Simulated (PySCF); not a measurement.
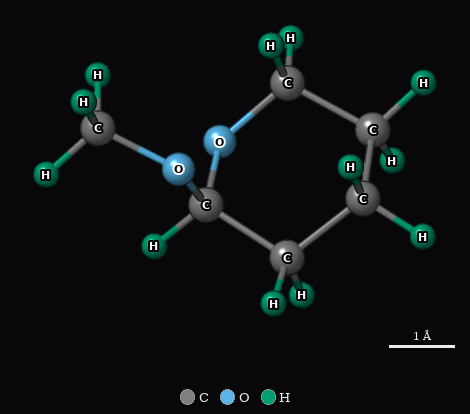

*The structure (ball-and-stick view, seen at a tilt).*

Bond lengths as drawn: C–C 1.52 Å, C–H 1.10 to 1.11 Å and C–O 1.40 to 1.41 Å.

**Single-point calculation, with input and output: C6H12O2**

C6H12O2, computed with BHandHLYP/def2-TZVP single-point energy, gas phase (PySCF 2.14.0).

The geometry comes from this level: PBE0-D3(BJ)/def2-SVP.

### Input file
```
{"job": {"xc": "BHandHLYP", "basis": "def2-TZVP", "kind": "sp"}, "charge": 0, "multiplicity": 1}
C      2.402331     0.858678    -0.790807
O      1.239081     0.098935    -0.962289
C      0.836578    -0.586955     0.184369
C     -0.307504    -1.510317    -0.203017
C     -1.563364    -0.712228    -0.531138
C     -1.874557     0.243738     0.614841
C     -0.653098     1.088657     0.931804
O      0.477914     0.288764     1.218326
H      2.615321     1.361206    -1.744266
H      3.266341     0.218802    -0.526567
H      2.285342     1.618240     0.001137
H      1.688164    -1.162331     0.597024
H      0.012296    -2.132954    -1.052063
H     -0.498161    -2.180828     0.651043
H     -2.411396    -1.387914    -0.724980
H     -1.392052    -0.136506    -1.455975
H     -2.154742    -0.331096     1.514610
H     -2.726014     0.899483     0.370239
H     -0.433553     1.762282     0.081852
H     -0.814075     1.713023     1.822824
```

The first line tells a small driver script what to run in PySCF; the rest is the geometry in Å.

Launched with:
```bash
OMP_NUM_THREADS=1 python <driver script> task.json out
```

### The program's output
```
coarse grid: 16128 points
cycle   1  E = -386.1167233277  dE =  1.299e+00  |g| = 7.493e-01  |ddm| = 3.113e+00
cycle   2  E = -386.1178567107  dE = -1.133e-03  |g| = 7.934e-01  |ddm| = 1.085e+00
cycle   3  E = -386.2222944655  dE = -1.044e-01  |g| = 6.364e-02  |ddm| = 6.419e-01
cycle   4  E = -386.2229571196  dE = -6.627e-04  |g| = 2.541e-02  |ddm| = 5.654e-02
cycle   5  E = -386.2230969111  dE = -1.398e-04  |g| = 6.122e-03  |ddm| = 2.596e-02
cycle   6  E = -386.2231053812  dE = -8.470e-06  |g| = 9.572e-04  |ddm| = 5.331e-03
final grid: 154128 points
cycle   7  E = -386.2199741032  dE = -4.441e-05  |g| = 4.104e-03  |ddm| = 5.553e-02
cycle   8  E = -386.2199746731  dE = -5.700e-07  |g| = 3.866e-03  |ddm| = 7.659e-03
cycle   9  E = -386.2199778515  dE = -3.178e-06  |g| = 3.990e-04  |ddm| = 2.659e-03
cycle  10  E = -386.2199778722  dE = -2.069e-08  |g| = 2.201e-04  |ddm| = 4.437e-04
cycle  11  E = -386.2199778811  dE = -8.949e-09  |g| = 4.154e-05  |ddm| = 2.439e-04
cycle  12  E = -386.2199778814  dE = -3.325e-10  |g| = 1.227e-05  |ddm| = 5.015e-05
```

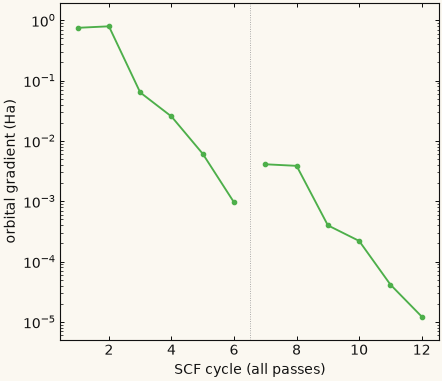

*Convergence of the self-consistent field: orbital gradient against the SCF cycle. The dotted line marks the change from a coarse to the final integration grid.*

The first 6 cycles use a coarse grid, the final grid takes over at cycle 7, and the field converges after 12 cycles in all.

```
converged SCF energy = -386.2199778814
```

### Results in brief

```csv
quantity,value
outcome,converged
total energy,−386.219978 hartree
HOMO,−8.95 eV
LUMO,1.85 eV
dipole moment,0.38 D
hardware,"1 CPU thread, shared host"
wall time,27 s
peak memory,1.1 GiB
```

Hardware used: one thread of Arm Neoverse V1. The machine was shared with other jobs.
